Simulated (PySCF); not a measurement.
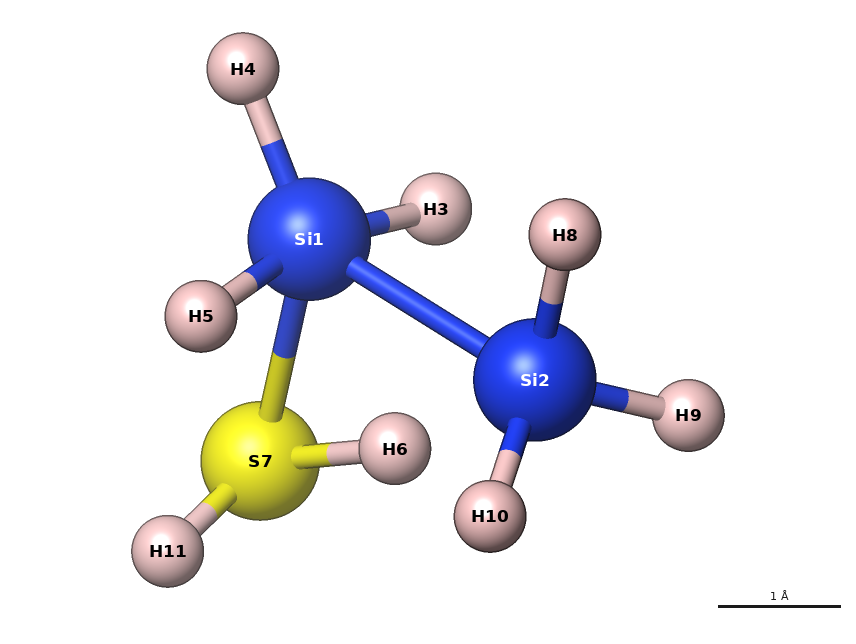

Orthographic view with a scale bar. The computed structure is the end point of a PBE0-D4/def2-TZVP saddle-point search.

Write Cartesian coordinates in Å in the frame of the picture: x to the right, y up, z towards the viewer, origin at the mean of the atomic positions.

```xyz
11
H8SSi2
Si  -0.66   0.90  -0.35
Si   1.19  -0.25   0.88
H    0.38   1.15  -1.42
H   -1.21   2.31  -0.26
H   -1.56   0.27   0.69
H    0.04  -0.82  -0.55
S   -1.07  -0.92  -1.75
H    1.44   0.94   1.74
H    2.46  -0.55   0.15
H    0.82  -1.38   1.78
H   -1.83  -1.66  -0.92
```

The calculation behind this (11 atoms in its input) needed 1.7 min of wall time on 4 threads of Arm Neoverse V2. The host was shared, so the time is rough.
